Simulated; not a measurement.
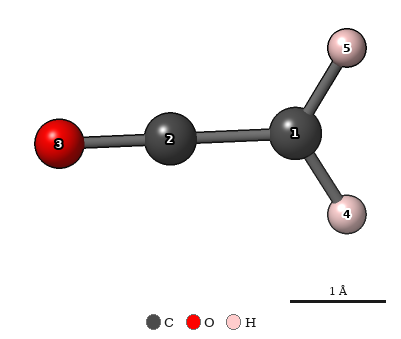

Starting structure of C2H2O. The picture is a ball-and-stick view, seen at a tilt.

The start comes from PBE-D4/def2-SVP.

Method: RKS PBE0-D4/def2-TZVP.

The input:
```yaml
crystal:
  periodic: [false, false, false]
  atoms:
    - {symbol: C, position_ang: [-0.364985, 0.281662, -0.272983]}
    - {symbol: C, position_ang: [0.543678, -0.436535, 0.368476]}
    - {symbol: O, position_ang: [1.350564, -1.074084, 0.937968]}
    - {symbol: H, position_ang: [-1.224143, -0.217905, -0.741371]}
    - {symbol: H, position_ang: [-0.255214, 1.373162, -0.333489]}
basis:
  gaussian: {orbitals: def2-TZVP}
hamiltonian: {xc: pbe0, dispersion: d4}
relax: {f_tol: 0.005, max_steps: 150}
```

Q: What does the optimiser find from here?

A: The largest move after the best rigid fit is that of O3, 0.031 Å. By element the largest moves are O 0.031 Å, H 0.024 Å, C 0.012 Å. Among the contacts that change: C2–O3 1.176 → 1.156 Å, C1–H4 1.099 → 1.080 Å, C1–C2 1.324 → 1.307 Å. The energy falls by 4.07 kJ/mol in 3 accepted moves (4 points after the start). Largest force component: 1.3 eV/Å at the start, 0.0016 eV/Å at the end. The line search rejected the trial step at point 3 of the run, counted from 0. The run took of the order of 11 core-seconds on a shared host.

The structure at the end:

```xyz
5

C    -0.3618    0.2790   -0.2707
C     0.5353   -0.4298    0.3625
O     1.3290   -1.0570    0.9227
H    -1.2041   -0.2173   -0.7291
H    -0.2485    1.3514   -0.3268
```
